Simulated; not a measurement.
**Ge$_{2}$Se$_{2}$O (slab): density, localisation and related maps**

The calculation's input:

```
crystal:
  lattice:
    - [4.2351072793, 0.0, 0.0]
    - [0.0, 3.9620833977, 0.0]
    - [0.0, 0.0, 19.7028722899]
  atoms:
    - { symbol: Ge, position: [0.0706158829, 0.25, 0.3304911327] }
    - { symbol: Ge, position: [0.5706158829, 0.75, 0.2076472734] }
    - { symbol: Se, position: [0.4893841171, 0.75, 0.3351223209] }
    - { symbol: Se, position: [0.9893841171, 0.25, 0.2030160852] }
    - { symbol: O, position: [0.6560507838, 0.9166666667, 0.4772335805], spin: 2.0 }
basis:
  ecutwfc: 420
kpoints:
  mp_grid: { grid: [6, 7, 1] }
hamiltonian:
  xc: pbe
  pseudopotentials: { kind: paw, paw: { folder: soft_1 } }
  dispersion: d3bj
scf:
  occupations: { method: gaussian, width: 0.05 }
output:
  forces: true
  eigenvalues: true
  populations: true
  write_density: true
  write_potential: true
  elf: true
  volumetric_format: npy
magnetization:
  spin_polarized: true
efield:
  axis: 3
  dipole_correction: true
  ramp_width: 0.04
```

Command:

```sh
dft run input.yaml --threads 2 --pin off --max-ram 6144MiB --backend cpu --events-out ev --progress --plain --runs-dir out
```

A point of a scan over the structure, not its minimum; not relaxed (largest force 0.4 eV/Å); PAW files of the earlier set (soft_1); spin-polarised.

These are results of DFT PBE+D3(BJ), scalar-relativistic, plane waves, PAW, not measurements.

In a PAW calculation such maps are meaningful between the atoms, not at the nuclei.

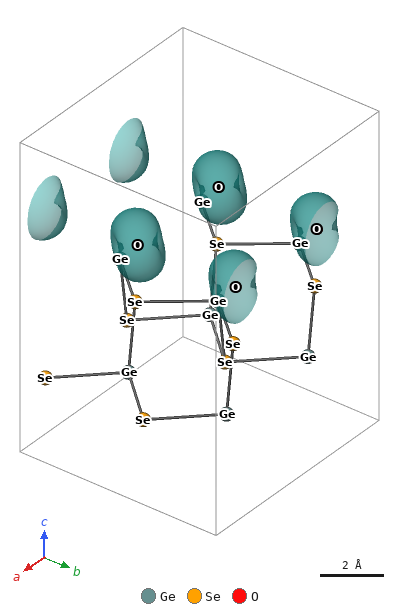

Figure 1. Isosurfaces of the spin density (up minus down) at +0.04 (teal) and −0.04 e/Å³ (pink), seen at an oblique angle. Sticks mark near contacts.

> Which atoms carry the moments, and with what signs?

The spin density sits on O: +1.8 μB in one cell of 5 atoms, with smaller moments on other sites: Se (up to +0.05 μB): a single local moment. The cell of the calculation (5 atoms) carries 2.0 μB of net spin moment.

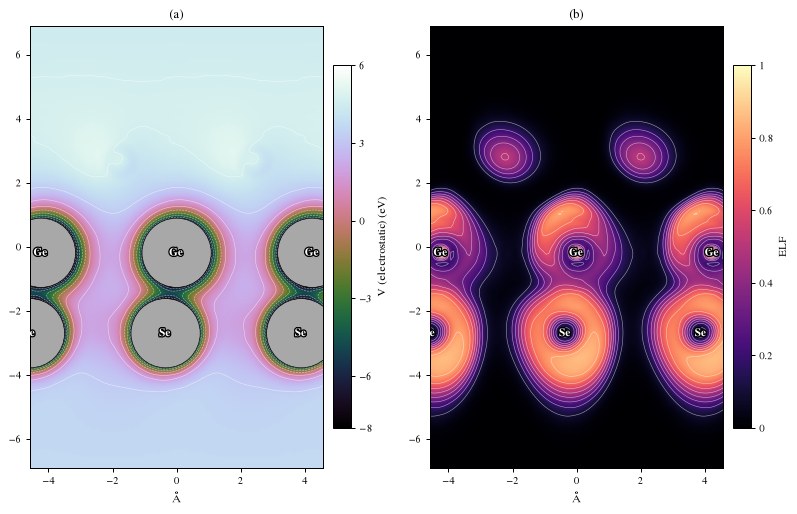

Figure 2. (a) electrostatic potential (local pseudopotential plus Hartree) felt by an electron; (b) ELF on the (010) plane of the calculation cell, a cut from vacuum to vacuum. Grey discs cover the atomic cores in the potential map.

> What do the fields say about this system?

The section cuts through Ge and Se sites.
Ge–Se (2.53 Å): the ELF is about 0.70 at the midpoint.
The ELF also peaks beside Se and Ge, away from the bonds: non-bonding electrons, paired or unpaired.
The features right at Ge lie inside the PAW spheres, where the map follows smoothed inner orbitals and isn't to be read closely.

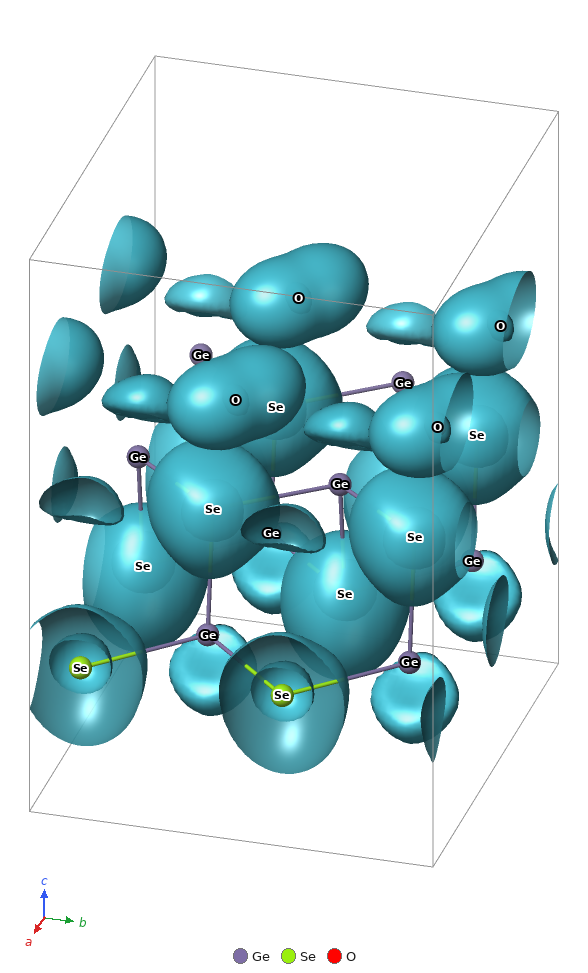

Figure 3. Isosurface of the electron localisation function at 0.65 (cyan), seen at an oblique angle. Only the valence region is drawn (cores and ρ < 0.01 e/Å³ removed). Sticks mark near contacts.

> Where are the electrons localised?

At this value the surface marks out two regions on Se in which the atom's valence shell and bonds are merged, two lobes on Ge, pointing away from the bonds (non-bonding electrons) and one region wrapped around O (its valence shell), counted in one cell of 5 atoms. Counts are for one cell; the picture repeats the cell along the surface. Along the contacts the grid gives the following. Se–O (2.96 Å): the ELF is about 0.20 at the midpoint and 0.10 at its lowest between the atoms.

Run time: a run of the PBE+D3(BJ) single point behind this (5 atoms in its input) needed 55 s of wall time on 2 threads of Intel Xeon 6975P-C (Granite Rapids), with a peak memory of 0.83 GiB. The host was shared with other jobs. The program was a development build.
